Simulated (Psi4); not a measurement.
# MP2/def2-SVP (density fitting, density fitting for correlation, sweep point 5) run of NH3 (ammonia)

Aim: the vertical singlet–triplet gap of NH3 (ammonia) at MP2/def2-SVP (density fitting, density fitting for correlation, sweep point 5), from 2 runs. 

Program for the calculation: Psi4 1.11.

4 further runs of the same task are left out: 4 set aside as unsound or not needed.

### 1 The structure to begin with

The species is NH3 (4 atoms), meant as a singlet with charge 0. SMILES: `N`. The coordinates come from a PBE0-D4/def2-TZVP relaxation.

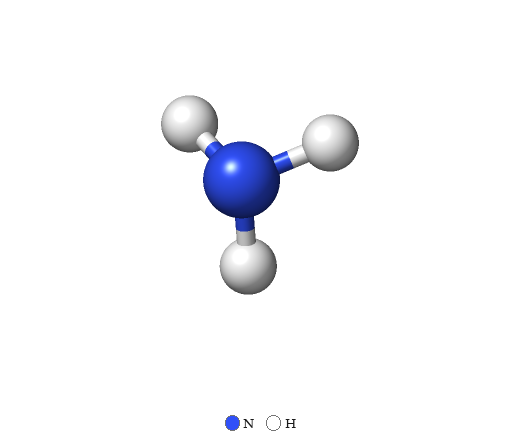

The structure, seen from a chosen angle (nitrogen blue, hydrogen white).

### 2 The energy at MP2/def2-SVP (density fitting, density fitting for correlation, sweep point 5)

File h3n.in:

```
memory 1.6 GB

molecule {
  0 1
  N     -0.069910     0.249470     0.110930
  H      0.490470    -0.301820     0.749180
  H     -0.887480    -0.301940    -0.118910
  H      0.466920     0.354280    -0.741200
  units angstrom
  symmetry c1
}

set globals {
  basis def2-SVP
  reference rhf
  puream true
  scf_type df
  num_frozen_docc 1
  d_convergence 1e-06
  e_convergence 1e-06
}

E, wfn = energy('mp2', return_wfn=True)
```

Started as:

```sh
$ psi4 -i h3n.in -o h3n.out -n 1
```

h3n.out:

```text
Psi4 1.11 release

   => Loading Basis Set <=

    Name: DEF2-SVP
    Role: ORBITAL
    Keyword: BASIS

         ---------------------------------------------------------
                                   SCF
                              RHF Reference
                        1 Threads,   1525 MiB Core
         ---------------------------------------------------------

  ==> Geometry <==

    Molecular point group: c1
    Full point group: C1

    Geometry (in Angstrom), charge = 0, multiplicity = 1:

       Center              X                  Y                   Z               Mass
    ------------   -----------------  -----------------  -----------------  -----------------
         N           -0.016552279052     0.059066491715     0.026264401591    14.003074004430
         H            0.543827720948    -0.492223508285     0.664514401591     1.007825032230
         H           -0.834122279052    -0.492343508285    -0.203575598409     1.007825032230
         H            0.520277720948     0.163876491715    -0.825865598409     1.007825032230

  Running in c1 symmetry.

  Rotational constants: A =      9.98899  B =      9.98872  C =      6.30654 [cm^-1]
  Rotational constants: A = 299462.26821  B = 299454.39360  C = 189065.44340 [MHz]
  Nuclear repulsion =   11.949539011427511

  Charge       = 0
  Multiplicity = 1
  Electrons    = 10
  Nalpha       = 5
  Nbeta        = 5

  ==> Algorithm <==

  SCF Algorithm Type is DF.
  DIIS enabled.
  MOM disabled.
  Fractional occupation disabled.
  Guess Type is SAD.
  Energy threshold   = 1.00e-06
  Density threshold  = 1.00e-06
  Integral threshold = 1.00e-12

  ==> Primary Basis <==

  Basis Set: DEF2-SVP
    Blend: DEF2-SVP
    Number of shells: 15
    Number of basis functions: 29
    Number of Cartesian functions: 30
    Spherical Harmonics?: true
    Max angular momentum: 2

   => Loading Basis Set <=

    Name: (DEF2-SVP AUX)
    Role: JKFIT
    Keyword: DF_BASIS_SCF

  ==> Integral Setup <==

  DFHelper Memory: AOs need 0.001 GiB; user supplied 1.118 GiB.
  SCF_SUBTYPE=INCORE selected. In-core MEM_DF algorithm will be used.
  Using in-core AOs.

  ==> MemDFJK: Density-Fitted J/K Matrices <==

    J tasked:                   Yes
    K tasked:                   Yes
    wK tasked:                   No
    Memory [MiB]:              1144
    Algorithm:                 Core
    Schwarz Cutoff:           1E-12
    Mask sparsity (%):       0.0000
    Fitting Condition:        1E-10

   => Auxiliary Basis Set <=

  Basis Set: (DEF2-SVP AUX)
    Blend: DEF2-UNIVERSAL-JKFIT
    Number of shells: 43
    Number of basis functions: 131
    Number of Cartesian functions: 153
    Spherical Harmonics?: true
    Max angular momentum: 4

  Minimum eigenvalue in the overlap matrix is 2.9182604811E-02.
  Reciprocal condition number of the overlap matrix is 6.4178208126E-03.
    Using symmetric orthogonalization.

  ==> Pre-Iterations <==

  SCF Guess: Superposition of Atomic Densities via on-the-fly atomic UHF (no occupation information).

   -------------------------
    Irrep   Nso     Nmo
   -------------------------
     A         29      29
   -------------------------
    Total      29      29
   -------------------------

  ==> Iterations <==

                           Total Energy        Delta E     RMS |[F,P]|

   @DF-RHF iter SAD:   -55.66282076070607   -5.56628e+01   0.00000e+00
   @DF-RHF iter   1:   -56.07243790959465   -4.09617e-01   1.35428e-02 ADIIS/DIIS
   @DF-RHF iter   2:   -56.13185508842207   -5.94172e-02   6.86645e-03 ADIIS/DIIS
   @DF-RHF iter   3:   -56.14817876373387   -1.63237e-02   8.50229e-04 ADIIS/DIIS
   @DF-RHF iter   4:   -56.14871967802229   -5.40914e-04   1.28454e-04 ADIIS/DIIS
   @DF-RHF iter   5:   -56.14873036021231   -1.06822e-05   2.42651e-05 DIIS
   @DF-RHF iter   6:   -56.14873103646151   -6.76249e-07   5.05813e-06 DIIS
   @DF-RHF iter   7:   -56.14873108164348   -4.51820e-08   1.09886e-06 DIIS
   @DF-RHF iter   8:   -56.14873108383414   -2.19066e-09   2.22918e-07 DIIS
  Energy and wave function converged.

  ==> Post-Iterations <==

    Orbital Energies [Eh]
    ---------------------

    Doubly Occupied:

       1A    -15.534833     2A     -1.118630     3A     -0.620693
       4A     -0.620688     5A     -0.419485

    Virtual:

       6A      0.177483     7A      0.270633     8A      0.270634
       9A      0.739253    10A      0.739262    11A      0.897967
      12A      0.989723    13A      1.096462    14A      1.096464
      15A      1.142204    16A      1.457894    17A      1.457906
      18A      1.882003    19A      1.971546    20A      2.088766
      21A      2.088776    22A      2.447301    23A      2.447309
      24A      2.775452    25A      3.177595    26A      3.177604
      27A      3.285220    28A      3.710786    29A      3.710803

    Final Occupation by Irrep:
              A
    DOCC [     5 ]
    NA   [     5 ]
    NB   [     5 ]

  @DF-RHF Final Energy:   -56.14873108383414

   => Energetics <=

    Nuclear Repulsion Energy =             11.9495390114275111
    One-Electron Energy =                 -99.5678805857761375
    Two-Electron Energy =                  31.4696104905144871
    Total Energy =                        -56.1487310838341358

Computation Completed

Properties will be evaluated at   0.000000,   0.000000,   0.000000 [a0]

Properties computed using the SCF density matrix

 Multipole Moments:

 ------------------------------------------------------------------------------------
     Multipole            Electronic (a.u.)      Nuclear  (a.u.)        Total (a.u.)
 ------------------------------------------------------------------------------------

 L = 1.  Multiply by 2.5417464519 to convert [e a0] to [Debye]
 Dipole X            :         -0.0427203            0.2156503            0.1729300
 Dipole Y            :          0.1524230           -0.7695439           -0.6171208
 Dipole Z            :          0.0677776           -0.3421840           -0.2744064
 Magnitude           :                                                    0.6971670

 ------------------------------------------------------------------------------------

	total time  =          1 seconds =       0.02 minutes

  //>>>>>>>>>>>>>>>>>>>>>>>>>>>>>>>>>>>//
  //               DFMP2               //
  //<<<<<<<<<<<<<<<<<<<<<<<<<<<<<<<<<<<//

   => Loading Basis Set <=

    Name: (DEF2-SVP AUX)
    Role: RIFIT
    Keyword: DF_BASIS_MP2

	 --------------------------------------------------------
	                          DF-MP2
	      2nd-Order Density-Fitted Moller-Plesset Theory
	              RMP2 Wavefunction,   1 Threads

	 --------------------------------------------------------

   => Auxiliary Basis Set <=

  Basis Set: (DEF2-SVP AUX)
    Blend: DEF2-SVP-RI
    Number of shells: 34
    Number of basis functions: 90
    Number of Cartesian functions: 100
    Spherical Harmonics?: true
    Max angular momentum: 3

	 --------------------------------------------------------
	                 NBF =    29, NAUX =    90
	 --------------------------------------------------------
	   CLASS    FOCC     OCC    AOCC    AVIR     VIR    FVIR
	   PAIRS       1       5       4      24      24       0
	 --------------------------------------------------------

	-----------------------------------------------------------
	 ==================> DF-MP2 Energies <====================
	-----------------------------------------------------------
	 Reference Energy          =     -56.1487310838341358 [Eh]
	 Singles Energy            =      -0.0000000000000000 [Eh]
	 Same-Spin Energy          =      -0.0421259678698249 [Eh]
	 Opposite-Spin Energy      =      -0.1441153862133019 [Eh]
	 Correlation Energy        =      -0.1862413540831269 [Eh]
	 Total Energy              =     -56.3349724379172656 [Eh]
	-----------------------------------------------------------
	 ================> DF-SCS-MP2 Energies <==================
	-----------------------------------------------------------
	 SCS Same-Spin Scale       =       0.3333333333333333 [-]
	 SCS Opposite-Spin Scale   =       1.2000000000000000 [-]
	 SCS Same-Spin Energy      =      -0.0140419892899416 [Eh]
	 SCS Opposite-Spin Energy  =      -0.1729384634559623 [Eh]
	 SCS Correlation Energy    =      -0.1869804527459040 [Eh]
	 SCS Total Energy          =     -56.3357115365800425 [Eh]
	-----------------------------------------------------------

	total time  =          0 seconds =       0.00 minutes

    Psi4 run time: 0:00:01.07
```

Run time: 2.7 s. Hardware: 1 thread of Intel Xeon at 2.70GHz, shared host; peak memory 0.19 GiB.

### 3 The triplet at the same level

File input.dat:

```
memory 1.6 GB

molecule geom {
  0 3
  N     -0.069910     0.249470     0.110930
  H      0.490470    -0.301820     0.749180
  H     -0.887480    -0.301940    -0.118910
  H      0.466920     0.354280    -0.741200
  symmetry c1
}

set globals {
  basis def2-SVP
  reference uhf
  puream true
  scf_type df
  num_frozen_docc 1
  d_convergence 1e-06
  e_convergence 1e-06
  maxiter 100
}

E, wfn = energy('mp2', return_wfn=True)
```

Started as:

```sh
$ psi4 -n 1 input.dat output.dat
```

output.dat:

```text
Psi4 1.11 release

   => Loading Basis Set <=

    Name: DEF2-SVP
    Role: ORBITAL
    Keyword: BASIS

         ---------------------------------------------------------
                                   SCF
                              UHF Reference
                        1 Threads,   1525 MiB Core
         ---------------------------------------------------------

  ==> Geometry <==

    Molecular point group: c1
    Full point group: C1

    Geometry (in Angstrom), charge = 0, multiplicity = 3:

       Center              X                  Y                   Z               Mass
    ------------   -----------------  -----------------  -----------------  -----------------
         N           -0.016552279052     0.059066491715     0.026264401591    14.003074004430
         H            0.543827720948    -0.492223508285     0.664514401591     1.007825032230
         H           -0.834122279052    -0.492343508285    -0.203575598409     1.007825032230
         H            0.520277720948     0.163876491715    -0.825865598409     1.007825032230

  Running in c1 symmetry.

  Rotational constants: A =      9.98899  B =      9.98872  C =      6.30654 [cm^-1]
  Rotational constants: A = 299462.26821  B = 299454.39360  C = 189065.44340 [MHz]
  Nuclear repulsion =   11.949539011427511

  Charge       = 0
  Multiplicity = 3
  Electrons    = 10
  Nalpha       = 6
  Nbeta        = 4

  ==> Algorithm <==

  SCF Algorithm Type is DF.
  DIIS enabled.
  MOM disabled.
  Fractional occupation disabled.
  Guess Type is SAD.
  Energy threshold   = 1.00e-06
  Density threshold  = 1.00e-06
  Integral threshold = 1.00e-12

  ==> Primary Basis <==

  Basis Set: DEF2-SVP
    Blend: DEF2-SVP
    Number of shells: 15
    Number of basis functions: 29
    Number of Cartesian functions: 30
    Spherical Harmonics?: true
    Max angular momentum: 2

   => Loading Basis Set <=

    Name: (DEF2-SVP AUX)
    Role: JKFIT
    Keyword: DF_BASIS_SCF

  ==> Integral Setup <==

  DFHelper Memory: AOs need 0.001 GiB; user supplied 1.118 GiB.
  SCF_SUBTYPE=INCORE selected. In-core MEM_DF algorithm will be used.
  Using in-core AOs.

  ==> MemDFJK: Density-Fitted J/K Matrices <==

    J tasked:                   Yes
    K tasked:                   Yes
    wK tasked:                   No
    Memory [MiB]:              1144
    Algorithm:                 Core
    Schwarz Cutoff:           1E-12
    Mask sparsity (%):       0.0000
    Fitting Condition:        1E-10

   => Auxiliary Basis Set <=

  Basis Set: (DEF2-SVP AUX)
    Blend: DEF2-UNIVERSAL-JKFIT
    Number of shells: 43
    Number of basis functions: 131
    Number of Cartesian functions: 153
    Spherical Harmonics?: true
    Max angular momentum: 4

  Minimum eigenvalue in the overlap matrix is 2.9182604811E-02.
  Reciprocal condition number of the overlap matrix is 6.4178208126E-03.
    Using symmetric orthogonalization.

  ==> Pre-Iterations <==

  SCF Guess: Superposition of Atomic Densities via on-the-fly atomic UHF (no occupation information).

   -------------------------
    Irrep   Nso     Nmo
   -------------------------
     A         29      29
   -------------------------
    Total      29      29
   -------------------------

  ==> Iterations <==

                           Total Energy        Delta E     RMS |[F,P]|

   @DF-UHF iter SAD:   -55.66282076070607   -5.56628e+01   0.00000e+00
   @DF-UHF iter   1:   -55.89269124096693   -2.29870e-01   6.39773e-03 ADIIS/DIIS
   @DF-UHF iter   2:   -55.91291306868912   -2.02218e-02   1.69626e-03 ADIIS/DIIS
   @DF-UHF iter   3:   -55.91477162841058   -1.85856e-03   4.10435e-04 ADIIS/DIIS
   @DF-UHF iter   4:   -55.91488208695745   -1.10459e-04   1.38748e-04 ADIIS/DIIS
   @DF-UHF iter   5:   -55.91489676784705   -1.46809e-05   5.31781e-05 DIIS
   @DF-UHF iter   6:   -55.91490044894114   -3.68109e-06   2.35025e-05 DIIS
   @DF-UHF iter   7:   -55.91490136318991   -9.14249e-07   5.89518e-06 DIIS
   @DF-UHF iter   8:   -55.91490141231753   -4.91276e-08   8.90924e-07 DIIS
  Energy and wave function converged.

  ==> Post-Iterations <==

   @Spin Contamination Metric:   5.122586874E-03
   @S^2 Expected:                2.000000000E+00
   @S^2 Observed:                2.005122587E+00
   @S   Expected:                1.000000000E+00
   @S   Observed:                1.000000000E+00

    Orbital Energies [Eh]
    ---------------------

    Alpha Occupied:

       1A    -15.716643     2A     -1.312410     3A     -0.759731
       4A     -0.759727     5A     -0.690890     6A     -0.110007

    Alpha Virtual:

       7A      0.182734     8A      0.182736     9A      0.649979
      10A      0.649986    11A      0.770651    12A      0.789856
      13A      0.973601    14A      0.973603    15A      1.043742
      16A      1.356592    17A      1.356604    18A      1.814505
      19A      1.855415    20A      2.008145    21A      2.008155
      22A      2.322371    23A      2.322379    24A      2.645524
      25A      3.013666    26A      3.013675    27A      3.126443
      28A      3.562134    29A      3.562151

    Beta Occupied:

       1A    -15.665907     2A     -1.166615     3A     -0.719637
       4A     -0.719632

    Beta Virtual:

       5A      0.008546     6A      0.175875     7A      0.256286
       8A      0.256287     9A      0.678157    10A      0.678166
      11A      0.858057    12A      0.958025    13A      1.010670
      14A      1.010672    15A      1.097376    16A      1.393993
      17A      1.394005    18A      1.821365    19A      1.908146
      20A      2.023047    21A      2.023057    22A      2.363537
      23A      2.363544    24A      2.714308    25A      3.072730
      26A      3.072738    27A      3.187403    28A      3.602408
      29A      3.602424

    Final Occupation by Irrep:
              A
    DOCC [     4 ]
    SOCC [     2 ]
    NA   [     6 ]
    NB   [     4 ]

  @DF-UHF Final Energy:   -55.91490141231753

   => Energetics <=

    Nuclear Repulsion Energy =             11.9495390114275111
    One-Electron Energy =                 -98.1076995404378351
    Two-Electron Energy =                  30.2432591166928049
    Total Energy =                        -55.9149014123175263

  UHF NO Occupations:
  HONO-2 :    4  A 1.9982059
  HONO-1 :    5  A 1.0000000
  HONO-0 :    6  A 1.0000000
  LUNO+0 :    7  A 0.0017941
  LUNO+1 :    8  A 0.0003844
  LUNO+2 :    9  A 0.0003843
  LUNO+3 :   10  A 0.0000003

Computation Completed

Properties will be evaluated at   0.000000,   0.000000,   0.000000 [a0]

Properties computed using the SCF density matrix

 Multipole Moments:

 ------------------------------------------------------------------------------------
     Multipole            Electronic (a.u.)      Nuclear  (a.u.)        Total (a.u.)
 ------------------------------------------------------------------------------------

 L = 1.  Multiply by 2.5417464519 to convert [e a0] to [Debye]
 Dipole X            :         -0.3020857            0.2156503           -0.0864354
 Dipole Y            :          1.0779538           -0.7695439            0.3084099
 Dipole Z            :          0.4792955           -0.3421840            0.1371115
 Magnitude           :                                                    0.3484068

 ------------------------------------------------------------------------------------

	total time  =          2 seconds =       0.03 minutes

  //>>>>>>>>>>>>>>>>>>>>>>>>>>>>>>>>>>>//
  //               DFMP2               //
  //<<<<<<<<<<<<<<<<<<<<<<<<<<<<<<<<<<<//

   => Loading Basis Set <=

    Name: (DEF2-SVP AUX)
    Role: RIFIT
    Keyword: DF_BASIS_MP2

	 --------------------------------------------------------
	                          DF-MP2
	      2nd-Order Density-Fitted Moller-Plesset Theory
	              UMP2 Wavefunction,   1 Threads

	 --------------------------------------------------------

	 --------------------------------------------------------
	                 NBF =    29, NAUX =    90
	 --------------------------------------------------------
	   CLASS    FOCC     OCC    AOCC    AVIR     VIR    FVIR
	   ALPHA       1       6       5      23      23       0
	    BETA       1       4       3      25      25       0
	 --------------------------------------------------------

	-----------------------------------------------------------
	 ==================> DF-MP2 Energies <====================
	-----------------------------------------------------------
	 Reference Energy          =     -55.9149014123175263 [Eh]
	 Singles Energy            =      -0.0000000000000000 [Eh]
	 Same-Spin Energy          =      -0.0383863575026509 [Eh]
	 Opposite-Spin Energy      =      -0.1203783733587397 [Eh]
	 Correlation Energy        =      -0.1587647308613906 [Eh]
	 Total Energy              =     -56.0736661431789187 [Eh]
	-----------------------------------------------------------
	 ================> DF-SCS-MP2 Energies <==================
	-----------------------------------------------------------
	 SCS Same-Spin Scale       =       0.3333333333333333 [-]
	 SCS Opposite-Spin Scale   =       1.2000000000000000 [-]
	 SCS Same-Spin Energy      =      -0.0127954525008836 [Eh]
	 SCS Opposite-Spin Energy  =      -0.1444540480304877 [Eh]
	 SCS Correlation Energy    =      -0.1572495005313713 [Eh]
	 SCS Total Energy          =     -56.0721509128488975 [Eh]
	-----------------------------------------------------------

	total time  =          0 seconds =       0.00 minutes

    Psi4 run time: 0:00:02.21
```

Wall time 3.9 s (1 thread of Intel Xeon at 2.70GHz, shared host); peak memory 0.19 GiB.

### 4 Results

At MP2/def2-SVP (density fitting, density fitting for correlation, sweep point 5), 1 core orbital frozen:

| quantity | value |
| --- | --- |
| singlet: total energy | -56.33497 Eh |
| singlet: HOMO energy (Hartree–Fock orbitals) | -11.41 eV |
| singlet: LUMO energy (Hartree–Fock orbitals) | 4.83 eV |
| singlet: HOMO–LUMO gap (Hartree–Fock orbitals) | 16.24 eV |
| singlet: correlation energy (1 core orbital frozen) | -186.2 mEh |
| triplet: total energy | -56.07367 Eh |
| triplet: HOMO energy (Hartree–Fock orbitals) (highest over α and β) | -2.99 eV |
| triplet: LUMO energy (Hartree–Fock orbitals) (lowest over α and β) | 0.23 eV |
| triplet: correlation energy (1 core orbital frozen) | -158.8 mEh |
| triplet: ⟨S²⟩ of the reference determinant | 2.005 |
| vertical energy of the triplet above the singlet | 7.111 eV |

In words: At this shape the triplet lies 7.11 eV (164 kcal/mol) above the singlet.
